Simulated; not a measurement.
# Calculations on CH4NS

## 1. Relaxation

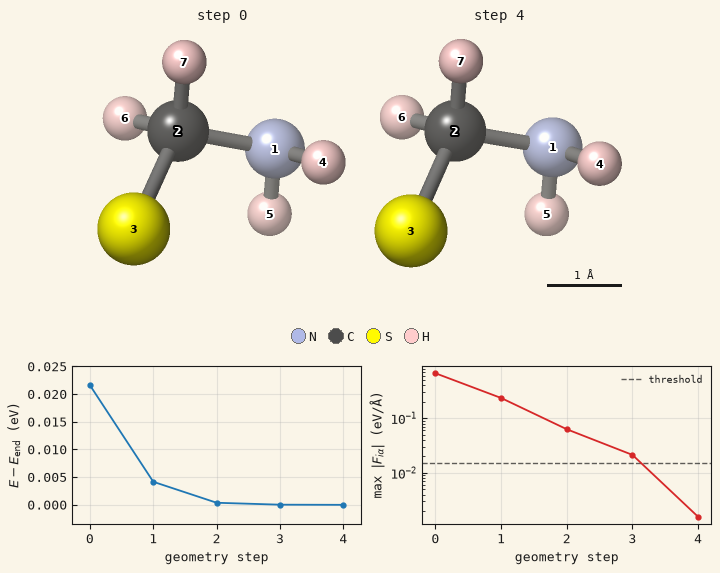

First and last geometry of a relaxation of CH₄NS (charge −1), with the history of the run. A ball-and-stick model, seen at a tilt.

The run was meant to prepare an end point of a later path (inversion) calculation, from a guessed geometry; whether the relaxed structure still is that end point isn't judged here.

The calculation used RKS r2SCAN-D4/def2-SVPD. Set-up: no spin polarisation; force threshold 0.015 eV/Å; at most 40 steps.

Q: What do the curves and the structures tell?

A: It converged. The atom that moves furthest after the best rigid fit is S3 (0.030 Å). By element the largest moves are S 0.030 Å, N 0.024 Å, H 0.021 Å, C 0.002 Å. Some distances before and after: C2–S3 1.803 → 1.831 Å, N1–C2 1.467 → 1.477 Å, C2–H6 1.101 → 1.105 Å. Among the angles between lasting bonds that change: H4–N1–H5 105.0° → 102.1°. Over 4 geometry steps the energy falls by 0.022 eV. Largest force component: 0.67 eV/Å at the start, 0.0016 eV/Å at the end. Cost: 13 s on 2 threads of Intel(R) Xeon(R) Platinum 8259CL CPU @ 2.50GHz (Skylake/Cascade Lake) (shared host), peak memory 0.19 GiB.

```json
{"step": "0", "E − E(0), eV": "0.0000", "largest force component, eV/Å": "0.6697"}
{"step": "1", "E − E(0), eV": "-0.0175", "largest force component, eV/Å": "0.2360"}
{"step": "2", "E − E(0), eV": "-0.0212", "largest force component, eV/Å": "0.0631"}
{"step": "3", "E − E(0), eV": "-0.0216", "largest force component, eV/Å": "0.0214"}
{"step": "4", "E − E(0), eV": "-0.0216", "largest force component, eV/Å": "0.0016"}
```

## 2. Relaxation

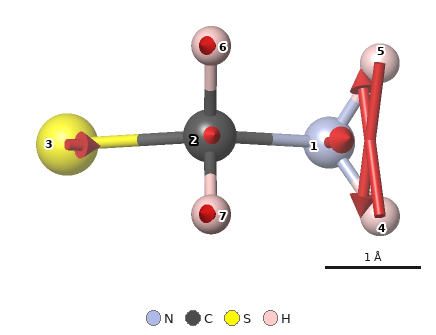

A relaxation of CH$_{4}$NS (charge −1). The starting structure is drawn; red arrows show the displacements, at their true length. The two geometries are superimposed by the best rigid fit.

Style: ball-and-stick. Shown at a tilt.

The run was meant to prepare an end point of a later path (inversion) calculation, from a guessed geometry; whether the relaxed structure still is that end point isn't judged here.

Theory: RKS r2SCAN-D4/def2-SVPD.

The input:
```yaml
crystal:
  periodic: [false, false, false]
  atoms:
    - { symbol: "N", position_ang: [-0.59592, 0.53904, -0.5669] }
    - { symbol: C, position_ang: [0.45666, 0.03499, 0.32175] }
    - { symbol: S, position_ang: [0.36423, -1.72495, 0.70185] }
    - { symbol: H, position_ang: [-0.12786, 0.98107, -1.35773] }
    - { symbol: H, position_ang: [-1.05739, 1.30219, -0.0729] }
    - { symbol: H, position_ang: [0.39862, 0.61586, 1.2548] }
    - { symbol: H, position_ang: [1.42047, 0.25723, -0.16061] }
total_charge: -1
basis:
  gaussian: { orbitals: def2-SVPD }
hamiltonian:
  xc: r2scan
  dispersion: d4
relax:
  f_tol: 0.015
  max_steps: 40
```

Launched with:
```bash
dft run input.yaml --threads 2 --pin off --max-ram 3072MiB --backend cpu --events-out ev --progress --plain --runs-dir out
```

Atoms of which element are displaced furthest, and by how much?

Answer. Hydrogen: up to 1.67 Å, against 0.58 Å for nitrogen.

What did the optimiser do to the structure, and how much energy did it gain?

Answer. The largest moves after the best rigid fit, 1.67 Å, are those of H4 and H5. Largest moves by element: H 1.67 Å, N 0.58 Å, S 0.41 Å, C 0.18 Å. Some distances before and after: C2–S3 1.803 → 1.830 Å, N1–C2 1.467 → 1.477 Å, C2–H6 1.101 → 1.105 Å. Bond angles that change, for instance: H4–N1–H5 105.0° → 102.1°. The energy falls by 0.516 eV in 18 accepted moves (19 points after the start). The largest force component goes from 0.55 to 0.013 eV/Å. The line search rejected the trial step at point 8 of the run, counted from 0. Cost: 45 s on 2 threads of Intel(R) Xeon(R) Platinum 8259CL CPU @ 2.50GHz (Skylake/Cascade Lake), with other jobs on the host, peak memory 0.2 GiB.

## 3. Path

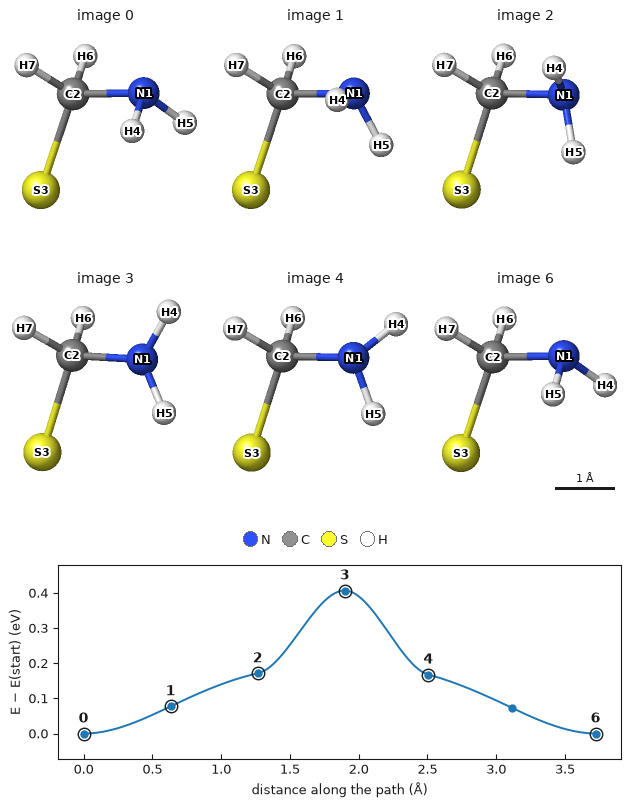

A nudged-elastic-band calculation for CH4NS (charge −1). Images are numbered from 0 (start) to 6 (end). A ball-and-stick model, seen at a tilt.

The calculation used RKS r2SCAN-D4/def2-SVPD.

The input:
```yaml
crystal:
  periodic: [false, false, false]
  atoms:
    - { symbol: "N", position_ang: [-0.595037, 0.562585, -0.572846] }
    - { symbol: C, position_ang: [0.456099, 0.036551, 0.320748] }
    - { symbol: S, position_ang: [0.352357, -1.751822, 0.698399] }
    - { symbol: H, position_ang: [-0.566277, -0.03376, -1.403835] }
    - { symbol: H, position_ang: [-1.48022, 0.285689, -0.140667] }
    - { symbol: H, position_ang: [0.407779, 0.628399, 1.252361] }
    - { symbol: H, position_ang: [1.425309, 0.272367, -0.154169] }
total_charge: -1
basis:
  gaussian: { orbitals: def2-SVPD }
hamiltonian:
  xc: r2scan
  dispersion: d4
neb:
  order_check: false
  images: 5
  f_tol: 0.05
  max_iterations: 60
  final_atoms:
    - { symbol: "N", position_ang: [-0.59460671, 0.56200927, -0.57334888] }
    - { symbol: C, position_ang: [0.4564468, 0.03642117, 0.32077792] }
    - { symbol: S, position_ang: [0.35241793, -1.75128274, 0.69934769] }
    - { symbol: H, position_ang: [-1.48041527, 0.28787944, -0.14144353] }
    - { symbol: H, position_ang: [-0.56779594, -0.03509732, -1.4034958] }
    - { symbol: H, position_ang: [0.40802581, 0.62858243, 1.25228478] }
    - { symbol: H, position_ang: [1.42593739, 0.27149675, -0.15413118] }
  initial_path:
    images:
      - { positions_ang: [[-0.595037, 0.562585, -0.572846], [0.456099, 0.036551, 0.320748], [0.352357, -1.751822, 0.698399], [-0.566277, -0.03376, -1.403835], [-1.48022, 0.285689, -0.140667], [0.407779, 0.628399, 1.252361], [1.425309, 0.272367, -0.154169]] }
      - { positions_ang: [[-0.62846756, 0.46792316, -0.57318373], [0.44506057, 0.00875668, 0.31978505], [0.40890456, -1.75893258, 0.74165598], [-0.51447479, 0.03279338, -1.45142819], [-1.49077198, 0.37250555, -0.1021657], [0.38029033, 0.61696961, 1.23732355], [1.39946886, 0.25999319, -0.17199595]] }
      - { positions_ang: [[-0.66189813, 0.37326132, -0.57352147], [0.43402215, -0.01903764, 0.3188221], [0.46545212, -1.76604315, 0.78491296], [-0.46267257, 0.09934676, -1.49902139], [-1.50132396, 0.4593221, -0.06366441], [0.35280167, 0.60554023, 1.2222861], [1.37362873, 0.24761938, -0.1898229]] }
      - { positions_ang: [[-0.69532869, 0.27859948, -0.5738592], [0.42298372, -0.04683196, 0.31785915], [0.52199967, -1.77315373, 0.82816995], [-0.41087036, 0.16590013, -1.54661458], [-1.51187594, 0.54613865, -0.02516311], [0.325313, 0.59411084, 1.20724864], [1.34778859, 0.23524557, -0.20764985]] }
      - { positions_ang: [[-0.6617547, 0.37306941, -0.57368909], [0.43413808, -0.01908091, 0.31883208], [0.46547243, -1.7658634, 0.78522919], [-0.76738533, 0.2065599, -1.07822423], [-1.19718261, 0.35239333, -0.48460734], [0.35288393, 0.60560137, 1.22226069], [1.37383819, 0.2473293, -0.18981029]] }
      - { positions_ang: [[-0.6281807, 0.46753934, -0.57351898], [0.44529244, 0.00867013, 0.319805], [0.40894518, -1.75857307, 0.74228844], [-1.1239003, 0.24721967, -0.60983388], [-0.88248928, 0.15864801, -0.94405157], [0.38045487, 0.6170919, 1.23727273], [1.39988779, 0.25941303, -0.17197074]] }
      - { positions_ang: [[-0.59460671, 0.56200927, -0.57334888], [0.4564468, 0.03642117, 0.32077792], [0.35241793, -1.75128274, 0.69934769], [-1.48041527, 0.28787944, -0.14144353], [-0.56779594, -0.03509732, -1.4034958], [0.40802581, 0.62858243, 1.25228478], [1.42593739, 0.27149675, -0.15413118]] }
```

Launched with:
```bash
dft run input.yaml --threads 2 --pin off --max-ram 3072MiB --backend cpu --events-out ev --progress --plain --runs-dir out
```

**Describe the mechanism and the energy profile.**

The motion is an umbrella inversion at N1. No bond forms or breaks between the ends. Bond angles that change up to the highest image, for instance: H4–N1–H5 102.1° → 120.1°, C2–N1–H4 105.3° → 122.8°. The two ends have the same energy, and the highest point, image 3, lies 0.41 eV above the start. The band converged in 26 iterations, with a climbing image at the top.
